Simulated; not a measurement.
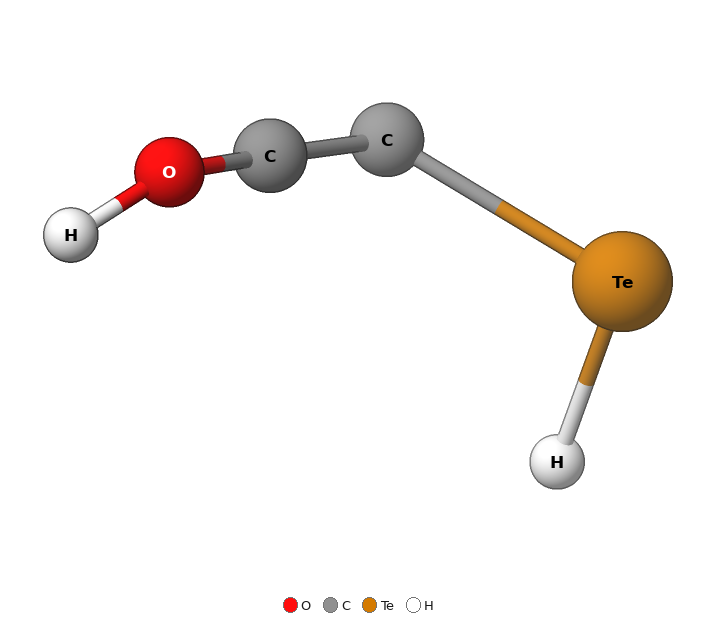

The structure as it stands in the input.

Input file:

```yaml
crystal:
  periodic: [false, false, false]
  atoms:
    - {symbol: O, position_ang: [0.261104, -2.099910, 0.946207]}
    - {symbol: C, position_ang: [0.425295, -1.074453, 0.439904]}
    - {symbol: C, position_ang: [0.580415, 0.085673, -0.144335]}
    - {symbol: Te, position_ang: [-1.078763, 0.787524, -1.193691]}
    - {symbol: H, position_ang: [-0.022208, -2.627223, 1.709474]}
    - {symbol: H, position_ang: [-1.707170, 1.684666, 0.061320]}
basis:
  gaussian: {orbitals: def2-SVP}
hamiltonian: {xc: pbe, dispersion: d4}
relax: {f_tol: 0.03, max_steps: 250}
```

It was started with:

```sh
dft run in.yaml --threads 2 --pin off --events-out ev --progress --plain --max-ram 4352MiB
```

Output (its end):

```
mean field -11435.76438754 eV, -420.2565898027 hartree, gradient 2.1e-5 eV, S^2 0.000000; 1 other end points of the search recorded, 0 dependent functions left out
the calculation of the forces begins
reference -11435.76441489 eV, -420.2565908076 hartree; 23, 23 occupied and 55, 55 virtual orbitals, 895 factors
Total energy: -11435.88330942 eV, -420.2609601012 hartree
Atom 0 at     0.833847    -2.144656     1.271438 Å, force    -0.001405    -0.002519    -0.006272 eV/Å
Atom 1 at     0.235262    -1.219445     0.566689 Å, force     0.007982    -0.010309     0.015553 eV/Å
Atom 2 at    -0.257191    -0.293445    -0.078246 Å, force    -0.005087     0.014146    -0.010167 eV/Å
Atom 3 at    -1.030645     1.096950    -1.346303 Å, force     0.001970    -0.006857     0.004294 eV/Å
Atom 4 at     0.188820    -2.837742     1.523588 Å, force    -0.000552     0.001002    -0.001048 eV/Å
Atom 5 at    -1.511420     2.154614    -0.118287 Å, force    -0.002907     0.004537    -0.002360 eV/Å
Dipole moment:    -0.210366    -0.290939     0.128050 e Å
```

Run time: the calculation behind this (6 atoms in its input) took 14 s of wall time on 2 threads of Arm Neoverse V2. The host was shared, and the program was a development build.
